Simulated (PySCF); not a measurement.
# C₂H₈AlNO: core binding energies at several levels of theory, part 3 of 4

PySCF 2.14.0. Atoms count from 0. The steps go on from the part before.

## Step 7: X-ray photoelectron lines: HF, X2C

What the job is given:

```
{"job": {"kind": "xps", "xc": "HF"}, "charge": 0, "multiplicity": 1}
C     -2.639573    -0.374674    -0.480254
N     -1.198617    -0.445260    -0.483553
Al    -0.065671     0.566551     0.431934
O      1.578198     0.298862     0.268355
C      2.940388     0.147693     0.210250
H     -2.978794     0.434940     0.186312
H     -3.064134    -0.159927    -1.479205
H     -3.117884    -1.303923    -0.116742
H     -0.848686    -1.180634    -1.089500
H     -0.636999     1.695121     1.378204
H      3.466680     1.114018     0.324083
H      3.261198    -0.290218    -0.753600
H      3.309474    -0.520793     1.010564
```

Method: delta-SCF UKS HF, pcX-2 on the ionised atom, pcseg-1 elsewhere, spin-free X2C.

What it wrote:

```text
ground state, core basis on atom 0 (C), 145 functions
  cycle   1  E = -452.05078958  |g| = 5.87e-01
  cycle   2  E = -452.11656229  |g| = 3.38e-01
  cycle   3  E = -452.13819429  |g| = 6.21e-02
  cycle   4  E = -452.13939427  |g| = 1.32e-02
  cycle   5  E = -452.13944560  |g| = 2.92e-03
  cycle   6  E = -452.13944918  |g| = 8.40e-04
  cycle   7  E = -452.13944946  |g| = 3.33e-04
  E(ground) = -452.13944946 Eh
hole in C 1s of atom 0
  cycle   1  E = -440.89063135  |g| = 1.49e+00
  cycle   2  E = -441.24726417  |g| = 7.51e-01
  cycle   3  E = -441.42889583  |g| = 1.06e-01
  cycle   4  E = -441.43362538  |g| = 2.50e-02
  cycle   5  E = -441.43422280  |g| = 1.66e-02
  cycle   6  E = -441.43469324  |g| = 9.35e-03
  cycle   7  E = -441.43493357  |g| = 2.63e-03
  cycle   8  E = -441.43494990  |g| = 7.87e-04
  cycle   9  E = -441.43495058  |g| = 3.53e-04
  E(ion) = -441.43495058 Eh   <S^2> = 0.7901   hole on atom = 1.000   binding energy = 291.284 eV
ground state, core basis on atom 1 (N), 145 functions
  cycle   1  E = -452.15565388  |g| = 3.28e-02
  cycle   2  E = -452.15580015  |g| = 6.16e-03
  cycle   3  E = -452.15580974  |g| = 3.06e-03
  cycle   4  E = -452.15581194  |g| = 5.99e-04
  cycle   5  E = -452.15581212  |g| = 1.84e-04
  E(ground) = -452.15581212 Eh
hole in N 1s of atom 1
  cycle   1  E = -436.62900204  |g| = 1.85e+00
  cycle   2  E = -437.04493183  |g| = 1.03e+00
  cycle   3  E = -437.32754811  |g| = 1.08e-01
  cycle   4  E = -437.33171685  |g| = 2.26e-02
  cycle   5  E = -437.33221135  |g| = 1.38e-02
  cycle   6  E = -437.33243343  |g| = 6.86e-03
  cycle   7  E = -437.33250275  |g| = 2.42e-03
  cycle   8  E = -437.33251110  |g| = 8.49e-04
  cycle   9  E = -437.33251213  |g| = 2.74e-04
  E(ion) = -437.33251213 Eh   <S^2> = 0.7769   hole on atom = 1.000   binding energy = 403.363 eV
ground state, core basis on atom 2 (Al), 156 functions
  cycle   1  E = -452.19388041  |g| = 6.73e-02
  cycle   2  E = -452.19417580  |g| = 1.04e-02
  cycle   3  E = -452.19419216  |g| = 5.29e-03
  cycle   4  E = -452.19419835  |g| = 8.08e-04
  cycle   5  E = -452.19419856  |g| = 2.03e-04
  E(ground) = -452.19419856 Eh
hole in Al 1s of atom 2
  cycle   1  E = -393.62184917  |g| = 3.96e+00
  cycle   2  E = -394.51695140  |g| = 9.45e-01
  cycle   3  E = -394.59241614  |g| = 8.83e-02
  cycle   4  E = -394.59430423  |g| = 4.09e-02
  cycle   5  E = -394.59499150  |g| = 6.33e-03
  cycle   6  E = -394.59502155  |g| = 2.54e-03
  cycle   7  E = -394.59502997  |g| = 1.47e-03
  cycle   8  E = -394.59503592  |g| = 9.78e-04
  cycle   9  E = -394.59503945  |g| = 5.94e-04
  cycle  10  E = -394.59504102  |g| = 3.16e-04
  E(ion) = -394.59504102 Eh   <S^2> = 0.7543   hole on atom = 1.000   binding energy = 1567.353 eV
hole in Al 2p of atom 2
  cycle   1  E = -449.01289181  |g| = 1.06e+00
  cycle   2  E = -449.25103992  |g| = 3.22e-01
  cycle   3  E = -449.26657309  |g| = 3.94e-02
  cycle   4  E = -449.26721129  |g| = 2.07e-02
  cycle   5  E = -449.26744143  |g| = 5.91e-03
  cycle   6  E = -449.26750512  |g| = 3.86e-03
  cycle   7  E = -449.26754543  |g| = 2.75e-03
  cycle   8  E = -449.26758430  |g| = 1.36e-03
  cycle   9  E = -449.26759276  |g| = 7.71e-04
  cycle  10  E = -449.26759458  |g| = 4.07e-04
  E(ion) = -449.26759458 Eh   <S^2> = 0.7632   hole on atom = 1.003   binding energy = 79.637 eV
  2p3/2 = 79.463 eV   2p1/2 = 79.865 eV
ground state, core basis on atom 3 (O), 145 functions
  cycle   1  E = -452.17530602  |g| = 3.58e-02
  cycle   2  E = -452.17540944  |g| = 7.75e-03
  cycle   3  E = -452.17541707  |g| = 4.66e-03
  cycle   4  E = -452.17542081  |g| = 3.98e-04
  E(ground) = -452.17542081 Eh
hole in O 1s of atom 3
  cycle   1  E = -431.64000126  |g| = 2.21e+00
  cycle   2  E = -432.17654194  |g| = 1.15e+00
  cycle   3  E = -432.45389546  |g| = 9.79e-02
  cycle   4  E = -432.45665328  |g| = 2.07e-02
  cycle   5  E = -432.45696947  |g| = 1.12e-02
  cycle   6  E = -432.45708062  |g| = 4.64e-03
  cycle   7  E = -432.45710128  |g| = 1.38e-03
  cycle   8  E = -432.45710301  |g| = 4.42e-04
  E(ion) = -432.45710301 Eh   <S^2> = 0.7675   hole on atom = 1.000   binding energy = 536.563 eV
ground state, core basis on atom 4 (C), 145 functions
  cycle   1  E = -452.13967216  |g| = 4.38e-02
  cycle   2  E = -452.13985436  |g| = 2.63e-02
  cycle   3  E = -452.13997296  |g| = 2.76e-03
  cycle   4  E = -452.13997483  |g| = 5.13e-04
  cycle   5  E = -452.13997493  |g| = 1.92e-04
  E(ground) = -452.13997493 Eh
hole in C 1s of atom 4
  cycle   1  E = -440.86283542  |g| = 1.48e+00
  cycle   2  E = -441.22342533  |g| = 7.34e-01
  cycle   3  E = -441.39262659  |g| = 1.13e-01
  cycle   4  E = -441.39751734  |g| = 3.34e-02
  cycle   5  E = -441.39819533  |g| = 1.76e-02
  cycle   6  E = -441.39871696  |g| = 1.02e-02
  cycle   7  E = -441.39900741  |g| = 2.74e-03
  cycle   8  E = -441.39902464  |g| = 9.37e-04
  cycle   9  E = -441.39902547  |g| = 3.40e-04
  E(ion) = -441.39902547 Eh   <S^2> = 0.7902   hole on atom = 1.000   binding energy = 292.276 eV
```

Wall time 25 s (1 thread of Arm Neoverse V2, shared host); peak memory 0.5 GiB.

Binding energies by hole, beside the orbital energy of the ground state; the difference holds orbital relaxation and, for a density functional, its self-interaction error:

```csv
hole,stands for,environment,ΔSCF (eV; 2p as the shell's mean),−ε (eV),⟨S²⟩
C1s on C0,C0,methyl carbon bonded to N,291.28,306.1,0.790
N1s on N1,N1,"nitrogen bonded to C, Al, H",403.36,422.5,0.777
Al1s on Al2,Al2,"aluminium bonded to N, O, H",1567.35,1593.8,0.754
Al2p on Al2,Al2,"aluminium bonded to N, O, H",79.60,86.5,0.763
O1s on O3,O3,"oxygen bonded to C, Al",536.56,558.8,0.767
C1s on C4,C4,methyl carbon bonded to O,292.28,306.9,0.790
```

With the spin-orbit splitting: Al2 2p3/2 79.46, 2p1/2 79.87 eV. The table gives each 2p level as the mean over the whole 2p shell (two parts 2p3/2, one part 2p1/2), which differs a little from the single hole in the log.

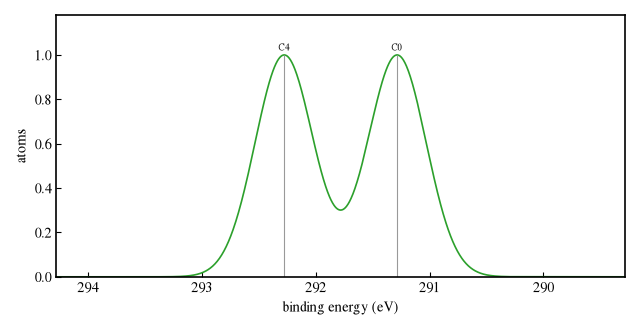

The C1s photoelectron lines, weighted by the number of atoms. Lines are broadened to a width of 0.60 eV (Gaussian).

## Step 8: Core holes by ΔSCF: SCAN, X2C

Settings changed since step 7:

```diff
@@ -1,2 +1,2 @@
-{"job": {"kind": "xps", "xc": "HF"}, "charge": 0, "multiplicity": 1}
+{"job": {"kind": "xps", "basis": "pcX-1"}, "charge": 0, "multiplicity": 1}
 C     -2.639573    -0.374674    -0.480254
```

Method: delta-SCF UKS SCAN, pcX-1 on the ionised atom, pcseg-1 elsewhere, spin-free X2C.

What it wrote:

```text
ground state, core basis on atom 0 (C), 124 functions
  cycle   1  E = -453.68660858  |g| = 8.30e-01
  cycle   2  E = -453.26112815  |g| = 1.63e+00
  cycle   3  E = -453.82502848  |g| = 1.63e-01
  cycle   4  E = -453.82877340  |g| = 1.01e-01
  cycle   5  E = -453.83101746  |g| = 2.36e-02
  cycle   6  E = -453.83114852  |g| = 7.50e-03
  cycle   7  E = -453.83115963  |g| = 1.39e-03
  cycle   8  E = -453.83116046  |g| = 3.67e-04
  E(ground) = -453.87402146 Eh
hole in C 1s of atom 0
  cycle   1  E = -442.57366143  |g| = 1.50e+00
  cycle   2  E = -440.21508797  |g| = 2.44e+00
  cycle   3  E = -442.74594620  |g| = 8.80e-01
  cycle   4  E = -443.05888308  |g| = 4.02e-01
  cycle   5  E = -443.11871088  |g| = 9.88e-02
  cycle   6  E = -443.12242477  |g| = 2.54e-02
  cycle   7  E = -443.12273080  |g| = 9.43e-03
  cycle   8  E = -443.12278251  |g| = 4.45e-03
  cycle   9  E = -443.12279433  |g| = 2.54e-03
  cycle  10  E = -443.12279678  |g| = 1.02e-03
  cycle  11  E = -443.12279829  |g| = 2.97e-04
  E(ion) = -443.16470997 Eh   <S^2> = 0.7704   hole on atom = 1.000   binding energy = 291.415 eV
ground state, core basis on atom 1 (N), 124 functions
  cycle   1  E = -453.83153117  |g| = 4.87e-02
  cycle   2  E = -453.83096733  |g| = 6.90e-02
  cycle   3  E = -453.83198260  |g| = 1.03e-02
  cycle   4  E = -453.83199995  |g| = 5.99e-03
  cycle   5  E = -453.83200953  |g| = 8.35e-04
  cycle   6  E = -453.83200966  |g| = 2.56e-04
  E(ground) = -453.87329004 Eh
hole in N 1s of atom 1
  cycle   1  E = -438.28581372  |g| = 1.86e+00
  cycle   2  E = -437.55333429  |g| = 2.09e+00
  cycle   3  E = -438.90767109  |g| = 4.73e-01
  cycle   4  E = -438.91720522  |g| = 4.27e-01
  cycle   5  E = -438.98851586  |g| = 7.23e-02
  cycle   6  E = -438.99055922  |g| = 1.27e-02
  cycle   7  E = -438.99062902  |g| = 5.36e-03
  cycle   8  E = -438.99064689  |g| = 1.06e-03
  cycle   9  E = -438.99064633  |g| = 3.88e-04
  E(ion) = -439.03135168 Eh   <S^2> = 0.7644   hole on atom = 1.000   binding energy = 403.870 eV
ground state, core basis on atom 2 (Al), 136 functions
  cycle   1  E = -453.91002559  |g| = 1.58e-01
  cycle   2  E = -453.90956617  |g| = 6.92e-02
  cycle   3  E = -453.90928266  |g| = 7.04e-02
  cycle   4  E = -453.91042139  |g| = 1.23e-02
  cycle   5  E = -453.91044566  |g| = 3.27e-03
  cycle   6  E = -453.91044624  |g| = 3.36e-04
  E(ground) = -453.91700493 Eh
hole in Al 1s of atom 2
  cycle   1  E = -395.33933152  |g| = 3.97e+00
  cycle   2  E = -395.50804744  |g| = 1.97e+00
  cycle   3  E = -395.98093847  |g| = 7.96e-01
  cycle   4  E = -396.24258963  |g| = 4.21e-01
  cycle   5  E = -396.31907427  |g| = 1.28e-01
  cycle   6  E = -396.32520730  |g| = 7.80e-02
  cycle   7  E = -396.32774768  |g| = 2.41e-02
  cycle   8  E = -396.32796830  |g| = 6.31e-03
  cycle   9  E = -396.32798922  |g| = 1.17e-03
  cycle  10  E = -396.32798887  |g| = 3.60e-04
  E(ion) = -396.33799074 Eh   <S^2> = 0.7524   hole on atom = 1.000   binding energy = 1566.805 eV
hole in Al 2p of atom 2
  cycle   1  E = -450.67377465  |g| = 1.07e+00
  cycle   2  E = -450.59127118  |g| = 9.49e-01
  cycle   3  E = -450.85296507  |g| = 4.02e-01
  cycle   4  E = -450.93650314  |g| = 1.14e-01
  cycle   5  E = -450.94099281  |g| = 5.44e-02
  cycle   6  E = -450.94187711  |g| = 3.65e-02
  cycle   7  E = -450.94250185  |g| = 8.50e-03
  cycle   8  E = -450.94253280  |g| = 2.72e-03
  cycle   9  E = -450.94253968  |g| = 9.68e-04
  cycle  10  E = -450.94254196  |g| = 6.42e-04
  cycle  11  E = -450.94254346  |g| = 1.59e-04
  E(ion) = -450.95596133 Eh   <S^2> = 0.7578   hole on atom = 1.003   binding energy = 80.574 eV
  2p3/2 = 80.190 eV   2p1/2 = 80.701 eV
ground state, core basis on atom 3 (O), 124 functions
  cycle   1  E = -453.83447601  |g| = 3.26e-02
  cycle   2  E = -453.83418311  |g| = 4.75e-02
  cycle   3  E = -453.83457710  |g| = 1.03e-02
  cycle   4  E = -453.83459406  |g| = 1.45e-03
  cycle   5  E = -453.83459489  |g| = 5.86e-04
  cycle   6  E = -453.83459585  |g| = 1.42e-04
  E(ground) = -453.87432329 Eh
hole in O 1s of atom 3
  cycle   1  E = -433.27111134  |g| = 2.22e+00
  cycle   2  E = -432.18707190  |g| = 2.33e+00
  cycle   3  E = -433.81858459  |g| = 7.58e-01
  cycle   4  E = -433.97837267  |g| = 4.64e-01
  cycle   5  E = -434.06966062  |g| = 1.61e-01
  cycle   6  E = -434.08244656  |g| = 4.27e-02
  cycle   7  E = -434.08321756  |g| = 8.09e-03
  cycle   8  E = -434.08325573  |g| = 2.34e-03
  cycle   9  E = -434.08325918  |g| = 1.18e-03
  cycle  10  E = -434.08325970  |g| = 4.62e-04
  E(ion) = -434.12515460 Eh   <S^2> = 0.7610   hole on atom = 1.000   binding energy = 537.402 eV
ground state, core basis on atom 4 (C), 124 functions
  cycle   1  E = -453.83093399  |g| = 4.40e-02
  cycle   2  E = -453.83020849  |g| = 7.21e-02
  cycle   3  E = -453.83130334  |g| = 8.74e-03
  cycle   4  E = -453.83131424  |g| = 4.96e-03
  cycle   5  E = -453.83131998  |g| = 7.62e-04
  cycle   6  E = -453.83131822  |g| = 2.34e-04
  E(ground) = -453.87414778 Eh
hole in C 1s of atom 4
  cycle   1  E = -442.54974260  |g| = 1.49e+00
  cycle   2  E = -439.87053776  |g| = 2.40e+00
  cycle   3  E = -442.48637429  |g| = 1.15e+00
  cycle   4  E = -443.02690622  |g| = 3.97e-01
  cycle   5  E = -443.08050983  |g| = 1.59e-01
  cycle   6  E = -443.08650129  |g| = 8.77e-02
  cycle   7  E = -443.09002009  |g| = 1.70e-02
  cycle   8  E = -443.09017104  |g| = 4.26e-03
  cycle   9  E = -443.09018348  |g| = 1.70e-03
  cycle  10  E = -443.09018540  |g| = 9.53e-04
  cycle  11  E = -443.09018706  |g| = 2.79e-04
  E(ion) = -443.13263778 Eh   <S^2> = 0.7694   hole on atom = 1.000   binding energy = 292.291 eV
```

Run time: 29 s. Hardware: 1 thread of Arm Neoverse V2, shared host; peak memory 0.5 GiB.

The holes in one table. −ε is the ground-state orbital energy:

```csv
hole,stands for,environment,ΔSCF (eV; 2p as the shell's mean),−ε (eV),⟨S²⟩
C1s on C0,C0,methyl carbon bonded to N,291.42,274.0,0.770
N1s on N1,N1,"nitrogen bonded to C, Al, H",403.87,384.9,0.764
Al1s on Al2,Al2,"aluminium bonded to N, O, H",1566.80,1517.7,0.752
Al2p on Al2,Al2,"aluminium bonded to N, O, H",80.36,70.3,0.758
O1s on O3,O3,"oxygen bonded to C, Al",537.40,515.5,0.761
C1s on C4,C4,methyl carbon bonded to O,292.29,274.6,0.769
```

With the spin-orbit splitting: Al2 2p3/2 80.19, 2p1/2 80.70 eV. The table gives each 2p level as the mean over the whole 2p shell (two parts 2p3/2, one part 2p1/2), which differs a little from the single hole in the log.

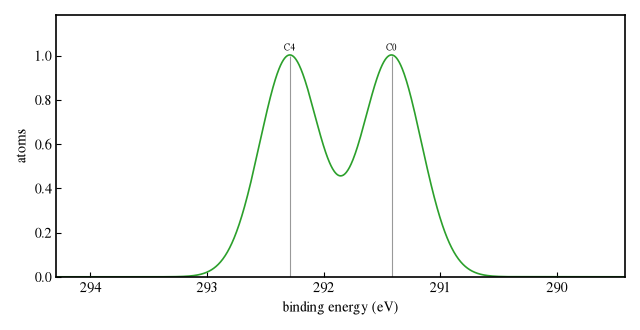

The C1s photoelectron lines, weighted by the number of atoms. Lines are broadened to a width of 0.60 eV (Gaussian).

[end of part 3 of 4]
